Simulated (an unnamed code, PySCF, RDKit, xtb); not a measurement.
# WS2F2: which of the isomers drawn lies lowest?

A sample of isomers of WS2F2 is drawn. Aim: find which of them has the lowest free energy at 298.15 K, then its properties. The sample is small against all isomers, and the most stable one of this formula need not be in it. One structure proposed beforehand is put among the starts (marked given), to see whether the search confirms or beats it.

The funnel: GFN2-xTB relaxations, single points with a density functional, relaxations at PBE0-D4/def2-SVP, harmonic vibrations, and a last energy at a higher level. All values are calculated.

1 further run of the same task is left out (set aside as unsound or not needed).

### 1 Drawing up candidates

Isomers were drawn by moving bonds and hydrogen atoms under normal valences; this is a sample, not all of them. O–O, O–halogen and N–halogen bonds and N–N–N chains are not drawn. That gives 1 candidate.

```csv
label,SMILES,spin
c218,[F][W]([F])(=[S])=[S],singlet
```

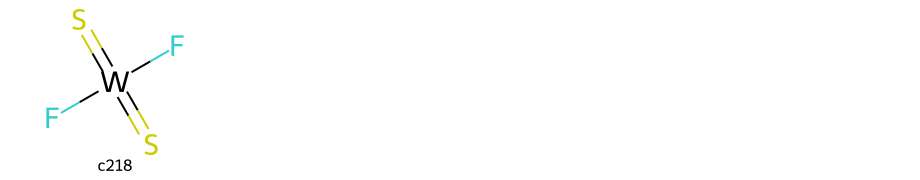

Structural formulas of the candidates.

Candidates are built by distance geometry, with a force field where one applies, in up to four conformers (letters a to d). 6 more come from a given structure, shaken or with two atoms exchanged.

### 2 Cheap relaxation of all starts

All 8 starts are relaxed the same way. One of them, c218a (given structure), in full:

File start.xyz:

```xyz
5
c218a
F     -0.593300    -0.830200     1.822700
F      2.008400    -1.015800     0.010500
S     -1.733900    -0.751700    -1.326100
S      0.443500     2.397600    -0.445800
W     -0.074700     0.126400    -0.102700
```

Command:

```console
xtb start.xyz --gfn 2 --opt
```

The program printed, shortened:

```text
* xtb version 6.7.1
[...]
          :  # basis functions                  38          :
[...]
          :  # electrons                        32          :
[...]
          :  Hamiltonian                  GFN2-xTB          :
[...]
          :  net charge                          0          :
          :  unpaired electrons                  0          :
[...]
   *** convergence criteria satisfied after 46 iterations ***
[...]
   *** GEOMETRY OPTIMIZATION CONVERGED AFTER 16 ITERATIONS ***
[...]
   *** convergence criteria satisfied after 3 iterations ***
[...]
         ::                     SUMMARY                     ::
         :::::::::::::::::::::::::::::::::::::::::::::::::::::
         :: total energy             -18.577514922815 Eh    ::
         :: gradient norm              0.000028954388 Eh/a0 ::
         :: HOMO-LUMO gap              1.942479462606 eV    ::
         ::.................................................::
         :: SCC energy               -18.626297292814 Eh    ::
         :: -> isotropic ES           -0.067672091541 Eh    ::
         :: -> anisotropic ES         -0.003487215905 Eh    ::
         :: -> anisotropic XC          0.003495763351 Eh    ::
         :: -> dispersion             -0.004871827166 Eh    ::
         :: repulsion energy           0.048782369999 Eh    ::
         :: add. restraining           0.000000000000 Eh    ::
         :: total charge               0.000000000000 e     ::
         :::::::::::::::::::::::::::::::::::::::::::::::::::::
[...]
        16        2.0000           -0.4170186             -11.3477 (HOMO)
        17                         -0.3456338              -9.4052 (LUMO)
[...]
     #   Z          covCN         q      C6AA      α(0)
     1   9          0.760    -0.277    12.065     4.103
     2   9          0.760    -0.277    12.065     4.103
     3  16          0.948    -0.282   151.199    20.798
     4  16          0.948    -0.282   151.199    20.798
     5  74          3.414     1.118   385.944    43.329
[...]
     #   Z sym  total        # sym  WBO       # sym  WBO       # sym  WBO
 ---------------------------------------------------------------------------
     1   9      1.237 --     5      1.054
     2   9      1.237 --     5      1.054
     3  16      2.601 --     5      2.290     4      0.159
     4  16      2.601 --     5      2.290     3      0.159
     5  74      6.689 --     3      2.290     4      2.290     2      1.054
                             1      1.054
 ---------------------------------------------------------------------------
[...]
molecular dipole:
                 x           y           z       tot (Debye)
 q only:        0.092      -0.111       0.130
   full:        0.872      -1.046       1.224       4.655
molecular quadrupole (traceless):
[...]
          | TOTAL ENERGY              -18.577514922815 Eh   |
          | GRADIENT NORM               0.000028954388 Eh/α |
          | HOMO-LUMO GAP               1.942479462606 eV   |
           -------------------------------------------------
[...]
```

### 3 What the search left

6 of the 8 relaxations converged; 3 ended on a minimum already found. 3 distinct structures remain:

```csv
label,start,SMILES after,spin,energy (kcal/mol)
c218a,given,[F][W]([F])(=[S])=[S],singlet,0.0
c674,altered,[F][W]([F])(=[S])=[S],triplet,43.9
c513,altered,[F][W]([F])(=[S])=[S],triplet,47.3
```

GFN2-xTB has no spin polarisation, so it can't rank spin states and is rough for open shells.

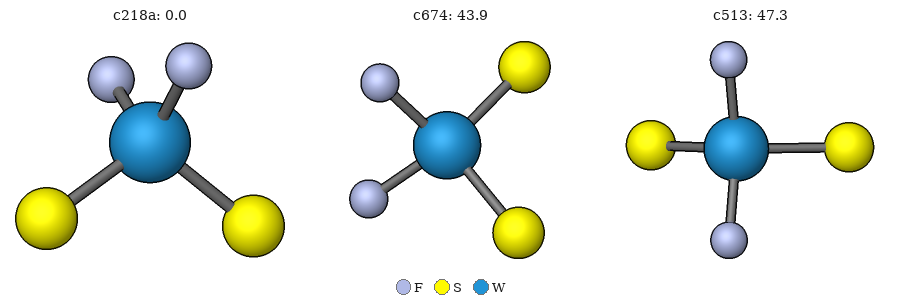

The 3 lowest minima that did not fall apart, with their GFN2-xTB energies in kcal/mol.

### 4 Screening with a density functional

A choice of the minima (the low ones first, few conformers of a pattern, up to a cap) and the lowest that fell apart get a single point at r2SCAN-D4/def2-SVP on the tight-binding geometry. The first, c218a:

File input.yaml:

```yaml
crystal:
  periodic: [false, false, false]
  atoms:
    - symbol: F
      position_ang: [-0.503850, -0.419820, 1.740646]
    - symbol: F
      position_ang: [1.625065, -0.929271, -0.212432]
    - symbol: S
      position_ang: [-1.436269, -0.759607, -1.390881]
    - symbol: S
      position_ang: [0.324025, 2.086972, -0.214125]
    - symbol: W
      position_ang: [0.041030, -0.051974, 0.035392]
basis:
  gaussian:
    orbitals: def2-SVP
scf:
  lower_state_search: off
output: {orbitals: {seedname: orbitals}}
hamiltonian:
  xc: r2scan
  dispersion: d4
```

Command:

```console
dft run input.yaml --threads 2 --pin off --max-ram 5220MiB --events-out events.jsonl --progress --plain --runs-dir runs
```

The program printed, shortened:

```text
Warning: RAYON_NUM_THREADS=2 ignored (pool sized by the plan → 2); use --threads N
Functional definition: r2SCAN
  name "r2SCAN"
[...]
1013 factors; their error is unknown
[...]
mean field -28922.28738707 eV, -1062.8744572442 hartree, gradient 1.4e-6 eV, S^2 0.000000; 0 other end points of the search recorded, 0 dependent functions left out
reference -28922.28740753 eV, -1062.8744579962 hartree; 32, 32 occupied and 64, 64 virtual orbitals, 1013 factors
Total energy: -28922.32663056 eV, -1062.8758994160 hartree
Checks for a lower state left out: stability, starts, cluster_reference, orbital_swaps, neighbouring_geometries, increment
```

Wall time 4.8 s (2 threads of Arm Neoverse N1, shared host).

Relative energies in kcal/mol, each column from its lowest structure that stays in one piece:

```
label                 SMILES     spin  GFN2-xTB  r2SCAN-D4/def2-SVP
c218a  [F][W]([F])(=[S])=[S]  singlet       0.0                 0.0
 c674  [F][W]([F])(=[S])=[S]  triplet      43.9                52.9
 c513  [F][W]([F])(=[S])=[S]  triplet      47.3                57.7
```

### 5 Refinement at PBE0-D4/def2-SVP

3 candidates are relaxed at PBE0-D4/def2-SVP (chosen among the lowest in one piece, with other spins of them). The first, c218a:

Changes to input.yaml since step 4:

```diff
@@ -14,9 +14,5 @@
 basis:
-  gaussian:
-    orbitals: def2-SVP
-scf:
-  lower_state_search: off
-output: {orbitals: {seedname: orbitals}}
-hamiltonian:
-  xc: r2scan
-  dispersion: d4
+  gaussian: {orbitals: def2-SVP}
+hamiltonian: {xc: pbe0, dispersion: d4}
+scf: {lower_state_search: "off"}
+relax: {f_tol: 0.003}
```

Command:

```console
dft run input.yaml --threads 2 --pin off --max-ram 5220MiB --events-out events.jsonl --progress --plain --runs-dir runs
```

The program printed, shortened:

```text
Warning: RAYON_NUM_THREADS=2 ignored (pool sized by the plan → 2); use --threads N
[...]
Functional definition: PBE0
  name "PBE0"
[...]
966 factors; integrals over basis functions are off by at most 1.9e-4 eV
[...]
mean field -28911.34384796 eV, -1062.4722896000 hartree, gradient 1.4e-6 eV, S^2 0.000000; 0 other end points of the search recorded, 0 dependent functions left out
[...]
reference -28911.34389248 eV, -1062.4722912359 hartree; 32, 32 occupied and 64, 64 virtual orbitals, 966 factors
relax step   1: F+E_penalty+E_count = -28911.50041490 eV  Δ(F+E_penalty+E_count) = +0.000e0 eV  max|allowed force component| = 1.565e0 eV/Å  Δτ_max = 0.0000 Å  (18 SCF iters, accepted)
[...]
relax step   5: F+E_penalty+E_count = -28911.64912343 eV  Δ(F+E_penalty+E_count) = -1.260e-5 eV  max|allowed force component| = 3.752e-3 eV/Å  Δτ_max = 0.0020 Å  (24 SCF iters, accepted)
[...]
relax step   6: F+E_penalty+E_count = -28911.64912632 eV  Δ(F+E_penalty+E_count) = -2.892e-6 eV  max|allowed force component| = 8.493e-5 eV/Å  Δτ_max = 0.0006 Å  (15 SCF iters, accepted)
Total energy: -28911.64917152 eV, -1062.4835100336 hartree
Atom 0 at    -0.609492    -0.365298     1.766571 Å, force    -0.000019    -0.000008     0.000048 eV/Å
Atom 1 at     1.669664    -0.910599    -0.324047 Å, force     0.000042    -0.000030    -0.000014 eV/Å
Atom 2 at    -1.381066    -0.725531    -1.339395 Å, force     0.000053     0.000031     0.000045 eV/Å
Atom 3 at     0.308065     2.005774    -0.210354 Å, force    -0.000021    -0.000079     0.000003 eV/Å
Atom 4 at     0.062830    -0.078046     0.065826 Å, force    -0.000055     0.000085    -0.000082 eV/Å
Dipole moment:     0.064825    -0.077680     0.090933 e Å
Checks for a lower state left out: stability, starts, cluster_reference, orbital_swaps, neighbouring_geometries, increment
```

Wall time 20 s (2 threads of Arm Neoverse N1, shared host).

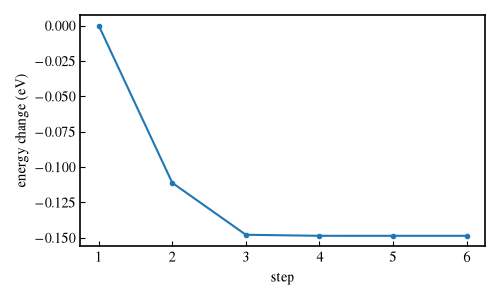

Energy along the run, all evaluated steps.

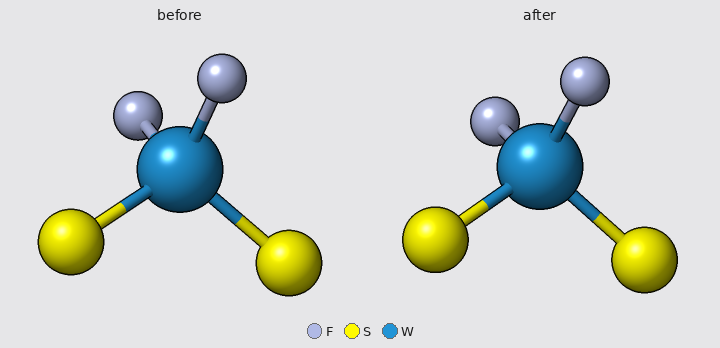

Before and after, at one scale.

After the run. Bond lengths: F1–W5 1.851 Å, F2–W5 1.851 Å, S3–W5 2.116 Å, S4–W5 2.116 Å. Angles: F1–W5–F2 116.0°, F1–W5–S3 108.3°, F1–W5–S4 108.3°, F2–W5–S3 108.3°, F2–W5–S4 108.3°, S3–W5–S4 107.1°.

### 6 After refinement

| label | spin | r2SCAN-D4/def2-SVP (kcal/mol) | PBE0-D4/def2-SVP, relaxed (kcal/mol) | time | note |
| --- | --- | --- | --- | --- | --- |
| c218a | singlet | 0.0 | 0.0 | 20 s |  |
| c674 | triplet | 52.9 | 42.9 | 1.9 min |  |
| c513 | triplet | 57.7 | 42.9 | 87 s | same minimum as c674 |

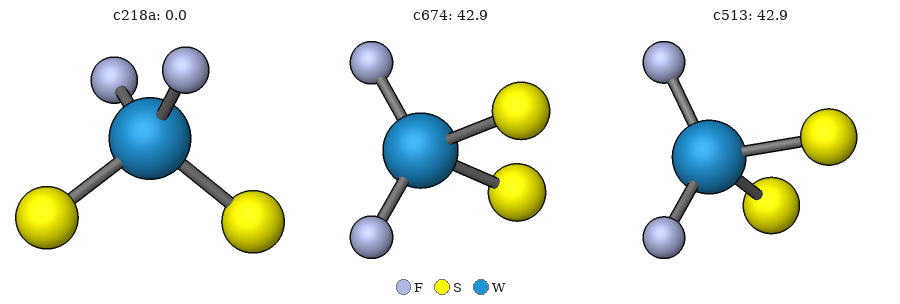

The relaxed structures, with energies at PBE0-D4/def2-SVP in kcal/mol.

### 7 Harmonic analysis of the finalists

The lowest few in one piece go on as finalists. Harmonic vibrations at PBE0-D4/def2-SVP test each finalist and give the zero-point energy and the thermal terms. The first, c218a:

File input.yaml:

```yaml
crystal:
  periodic: [false, false, false]
  atoms:
    - {symbol: F, position_ang: [-0.609492, -0.365298, 1.766571]}
    - {symbol: F, position_ang: [1.669664, -0.910599, -0.324047]}
    - {symbol: S, position_ang: [-1.381066, -0.725531, -1.339395]}
    - {symbol: S, position_ang: [0.308065, 2.005774, -0.210354]}
    - {symbol: W, position_ang: [0.062830, -0.078046, 0.065826]}
basis:
  gaussian: {orbitals: def2-SVP}
hamiltonian: {xc: pbe0, dispersion: d4}
scf: {lower_state_search: "off"}
phonons: {}
```

Command:

```console
dft run input.yaml --threads 2 --pin off --max-ram 5220MiB --events-out events.jsonl --progress --plain --runs-dir runs
```

The program printed, shortened:

```text
Warning: RAYON_NUM_THREADS=2 ignored (pool sized by the plan → 2); use --threads N
[... 2 set-up lines as earlier in the session ...]
[...]
966 factors; integrals over basis functions are off by at most 2.0e-4 eV
[...]
mean field -28911.48997506 eV, -1062.4776596716 hartree, gradient 2.5e-6 eV, S^2 0.000000; 0 other end points of the search recorded, 0 dependent functions left out
[...]
reference -28911.49002025 eV, -1062.4776613325 hartree; 32, 32 occupied and 64, 64 virtual orbitals, 966 factors
[...]
966 factors; integrals over basis functions are off by at most 2.0e-4 eV
mean field -28911.48996475 eV, -1062.4776592929 hartree, gradient 1.9e-6 eV, S^2 0.000000; 0 other end points of the search recorded, 0 dependent functions left out
[...]
reference -28911.49000994 eV, -1062.4776609536 hartree; 32, 32 occupied and 64, 64 virtual orbitals, 966 factors
[...]
966 factors; integrals over basis functions are off by at most 2.0e-4 eV
[...]
mean field -28911.48981692 eV, -1062.4776538600 hartree, gradient 2.6e-6 eV, S^2 0.000000; 0 other end points of the search recorded, 0 dependent functions left out
[...]
reference -28911.48986211 eV, -1062.4776555210 hartree; 32, 32 occupied and 64, 64 virtual orbitals, 966 factors
Total energy: -28911.64917150 eV, -1062.4835100329 hartree
Atom 0 at    -0.609492    -0.365298     1.766571 Å, force    -0.000017    -0.000008     0.000045 eV/Å
Atom 1 at     1.669664    -0.910599    -0.324047 Å, force     0.000043    -0.000022    -0.000010 eV/Å
Atom 2 at    -1.381066    -0.725531    -1.339395 Å, force     0.000052     0.000034     0.000048 eV/Å
Atom 3 at     0.308065     2.005774    -0.210354 Å, force    -0.000016    -0.000077     0.000002 eV/Å
Atom 4 at     0.062830    -0.078046     0.065826 Å, force    -0.000061     0.000074    -0.000086 eV/Å
Dipole moment:     0.064826    -0.077679     0.090933 e Å
Vibrations: 175.34 177.49 197.96 205.35 208.43 569.85 574.67 709.96 719.95 cm⁻¹, zero-point energy 0.219391 eV
Checks for a lower state left out: stability, starts, cluster_reference, orbital_swaps, neighbouring_geometries, increment
```

Run time: 36 s. Hardware: 2 threads of Arm Neoverse N1, shared host.

### 8 Zero-point energy and free-energy terms

At 298.15 K and 1 atm, ideal gas, rigid rotor and harmonic oscillator:

| label | SMILES | spin | point group | lowest mode (cm⁻¹) | zero-point (kcal/mol) | G − E (kcal/mol) |
| --- | --- | --- | --- | --- | --- | --- |
| c218a | [F][W]([F])(=[S])=[S] | singlet | C2v | 175 | 5.1 | -15.0 |
| c674 | [F][W]([F])(=[S])=[S] | triplet | C2v | 152 | 4.6 | -16.4 |

### 9 The final energy

Each finalist gets a single point at CCSD(T)/def2-SVP + MP2/def2-TZVPP - MP2/def2-SVP.

c218a, CCSD(T)/def2-SVP:

Changes to input.yaml since step 7:

```diff
@@ -9,5 +9,6 @@
 basis:
-  gaussian: {orbitals: def2-SVP}
-hamiltonian: {xc: pbe0, dispersion: d4}
-scf: {lower_state_search: "off"}
-phonons: {}
+  gaussian:
+    orbitals: def2-SVP
+correlation:
+  method: ccsd_t
+  frozen_orbitals: {F: 1, W: 0, S: 5}
```

Command:

```console
dft run input.yaml --threads 2 --pin off --max-ram 5220MiB --events-out events.jsonl --progress --plain --runs-dir runs
```

The program printed, shortened:

```text
Warning: RAYON_NUM_THREADS=2 ignored (pool sized by the plan → 2); use --threads N
Functional definition: HF
  name "HF"
[...]
885 factors; integrals over basis functions are off by at most 8.0e-4 eV
[...]
mean field -28845.38584382 eV, -1060.0483776556 hartree, gradient 1.8e-6 eV, S^2 0.000000; 3 other end points of the search recorded, 0 dependent functions left out
determinant -28845.38584382 eV, -1060.0483776556 hartree, with singles and doubles -28872.00213895 eV, -1061.0265084604 hartree
determinant -28837.61044266 eV, -1059.7626369332 hartree, with singles and doubles -28863.86711778 eV, -1060.7275519464 hartree
12 core orbitals not correlated: weight in the atoms' cores, before any rotation towards them, 1.000 or more for the frozen orbitals, at most 0.000 for the correlated occupied ones
reference -28845.38584382 eV, -1060.0483776556 hartree; 20, 20 occupied and 64, 64 virtual orbitals, 885 factors
second order -27.85452931 eV of doubles, -0.00000000 eV of singles
cycle   1  -26.61746949 eV  change   -1.2e-3 eV  update   2.0e-3
[...]
cycle   7  -26.61607380 eV  change   -3.8e-7 eV  update   1.4e-5
perturbative correction -1.34657882 eV, -0.0494858588 hartree
Total energy: -28873.34849643 eV, -1061.0759861854 hartree
```

Wall time 18 s (2 threads of Arm Neoverse N1, shared host).

### 10 c218a at MP2/def2-TZVPP

Changes to input.yaml since step 9:

```diff
@@ -9,6 +9,3 @@
 basis:
-  gaussian:
-    orbitals: def2-SVP
-correlation:
-  method: ccsd_t
-  frozen_orbitals: {F: 1, W: 0, S: 5}
+  gaussian: {orbitals: def2-TZVPP}
+correlation: {method: mp2, frozen_orbitals: {F: 1, W: 0, S: 5}}
```

Command:

```console
dft run input.yaml --threads 2 --pin off --max-ram 5220MiB --events-out events.jsonl --progress --plain --runs-dir runs
```

The program printed, shortened:

```text
Warning: RAYON_NUM_THREADS=2 ignored (pool sized by the plan → 2); use --threads N
[... 2 set-up lines as earlier in the session ...]
[...]
1285 factors; integrals over basis functions are off by at most 5.3e-4 eV
[...]
mean field -28860.78119534 eV, -1060.6141463887 hartree, gradient 2.7e-6 eV, S^2 0.000000; 3 other end points of the search recorded, 0 dependent functions left out
12 core orbitals not correlated: weight in the atoms' cores, before any rotation towards them, 1.000 or more for the frozen orbitals, at most 0.000 for the correlated occupied ones
reference -28860.78119534 eV, -1060.6141463887 hartree; 20, 20 occupied and 170, 170 virtual orbitals, 1285 factors
second order -37.07221343 eV of doubles, -0.00000000 eV of singles
Total energy: -28897.85340877 eV, -1061.9765251038 hartree
```

It took 20 s on 2 threads of Arm Neoverse N1, shared host.

### 11 c674 at CCSD(T)/def2-SVP

File input.yaml:

```yaml
crystal:
  periodic: [false, false, false]
  atoms:
    - {symbol: F, position_ang: [-0.650874, -0.396513, 1.680182]}
    - {symbol: F, position_ang: [1.912104, -0.570128, -0.432284]}
    - {symbol: S, position_ang: [-1.188920, -0.424356, -1.588442]}
    - {symbol: S, position_ang: [-0.134515, 2.033619, -0.511165]}
    - {symbol: W, position_ang: [0.201237, -0.055382, 0.067831]}
basis:
  gaussian:
    orbitals: def2-SVP
magnetization:
  spin_polarized: true
  initial_magnetization: 2
correlation:
  method: ccsd_t
  frozen_orbitals: {F: 1, W: 0, S: 5}
scf:
  omitted_lower_state_checks: [cluster_reference]
```

Command:

```console
dft run input.yaml --threads 2 --pin off --max-ram 5220MiB --events-out events.jsonl --progress --plain --runs-dir runs
```

The program printed, shortened:

```text
Warning: RAYON_NUM_THREADS=2 ignored (pool sized by the plan → 2); use --threads N
[... 2 set-up lines as earlier in the session ...]
[...]
887 factors; integrals over basis functions are off by at most 8.2e-4 eV
[...]
mean field -28844.56439865 eV, -1060.0181901023 hartree, gradient 2.3e-6 eV, S^2 2.039351; 8 other end points of the search recorded, 0 dependent functions left out
12 core orbitals not correlated: weight in the atoms' cores, before any rotation towards them, 1.000 or more for the frozen orbitals, at most 0.000 for the correlated occupied ones
reference -28844.56439865 eV, -1060.0181901023 hartree; 21, 19 occupied and 63, 65 virtual orbitals, 887 factors
second order -25.65205263 eV of doubles, -0.00000000 eV of singles
cycle   1  -24.10783615 eV  change     1.5e0 eV  update   2.5e-1
[...]
cycle  15  -25.53848609 eV  change    1.3e-6 eV  update   2.5e-5
perturbative correction -1.11840667 eV, -0.0411006872 hartree
Total energy: -28871.22129141 eV, -1060.9978128426 hartree
Checks for a lower state left out: cluster_reference
```

Run time: 90 s. Hardware: 2 threads of Arm Neoverse N1, shared host; peak memory 0.89 GiB.

### 12 Putting it together

Energies in kcal/mol from c218a; G adds the thermal terms to the CCSD(T)/def2-SVP + MP2/def2-TZVPP - MP2/def2-SVP energy. The columns left of the relaxed level are at the tight-binding geometries.

| label | SMILES | spin | r2SCAN-D4/def2-SVP | PBE0-D4/def2-SVP | HF/def2-SVP | MP2/def2-SVP | CCSD(T)/def2-SVP + MP2/def2-TZVPP - MP2/def2-SVP | G | share at equilibrium | T1 |
| --- | --- | --- | --- | --- | --- | --- | --- | --- | --- | --- |
| c218a | [F][W]([F])(=[S])=[S] | singlet | 0.0 | 0.0 | 0.0 | 0.0 | 0.0 | 0.0 | 100.0 % | 0.022 |
| c674 | [F][W]([F])(=[S])=[S] | triplet | 52.9 | 42.9 | 18.9 | 69.7 | 46.8 | 45.3 | < 0.1 % | 0.032 |

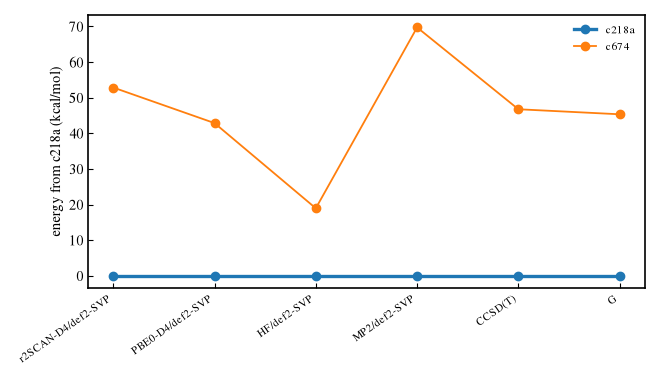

The finalists at each level, measured from c218a.

Lowest found: c218a, `[F][W]([F])(=[S])=[S]`, a singlet of point group C2v. Bond lengths: F1–W5 1.851 Å, F2–W5 1.851 Å, S3–W5 2.116 Å, S4–W5 2.116 Å. Angles: F1–W5–F2 116.0°, F1–W5–S3 108.3°, F1–W5–S4 108.3°, F2–W5–S3 108.3°, F2–W5–S4 108.3°, S3–W5–S4 107.1°.

```xyz
5

F    -0.6095   -0.3653    1.7666
F     1.6697   -0.9106   -0.3240
S    -1.3811   -0.7255   -1.3394
S     0.3081    2.0058   -0.2104
W     0.0628   -0.0780    0.0658
```

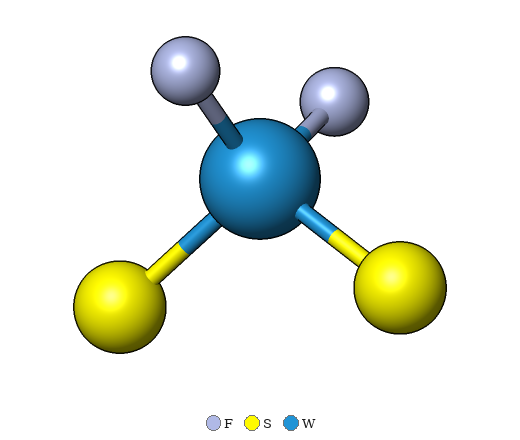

The lowest structure found, seen from a chosen angle (fluorine light blue, sulfur yellow, tungsten blue).

(Continued in part 2 of 2.)
